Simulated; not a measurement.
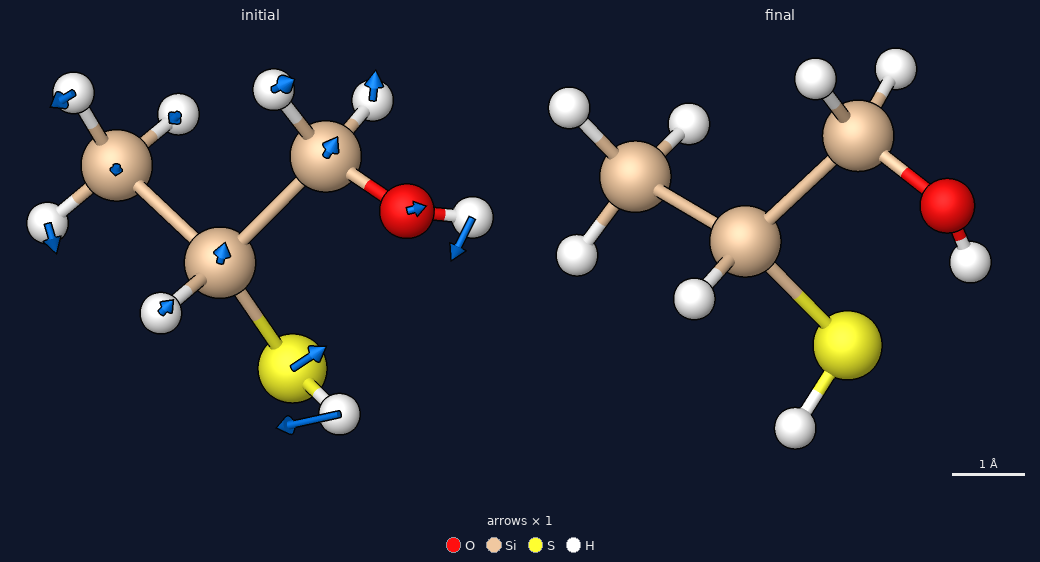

The structure of Si$_{3}$H$_{8}$SO before (left) and after (right) a relaxation, at one scale. The blue arrows give the displacements, at their true length.

A ball-and-stick model, seen at a tilt.

The run was meant to prepare an end point of a later path (hydrogen shift) calculation, from a guessed geometry; whether the relaxed structure still is that end point isn't judged here.

Method: RKS r2SCAN-D4/6-31G. Set-up: no spin polarisation; force threshold 0.02 eV/Å; at most 50 steps.

Describe what moved and what it gained.

After 30 accepted moves (33 points after the start) the energy has fallen by 67.6 kJ/mol. Largest force component: 5.2 eV/Å at the start, 0.0098 eV/Å at the end. The line search rejected the trial steps at points 5, 8, 11 of the run, counted from 0. The forces were under the threshold at step 22 (counted from 0), but the run went on from there. The largest move after the best rigid fit is that of an H atom, 1.11 Å. Largest moves by element: H 1.11 Å, S 0.64 Å, Si 0.38 Å, O 0.30 Å. Near-neighbour distances that change, for instance: S–Si 2.133 → 2.288 Å, O–Si 1.606 → 1.736 Å, H–Si 1.427 → 1.502 Å, Si–Si 2.311 → 2.375 Å. Bond angles that change, for instance: Si–Si–Si 104.6° → 118.0°, Si–Si–S 111.9° → 99.9°, O–Si–H 108.3° → 112.9°. Among other motions, groups turn about S–Si by about 85°, O–Si by about 65°.

Cost: the r2SCAN-D4/6-31G relaxation behind this (13 atoms in its input) needed 2.6 min of wall time on 2 threads of Arm Neoverse V2, with a peak memory of 0.19 GiB. The command was `dft run input.yaml --threads 2 --pin off --max-ram 3072MiB --backend cpu --events-out ev --progress --plain --runs-dir out`. The host was shared, and the program was a development build.
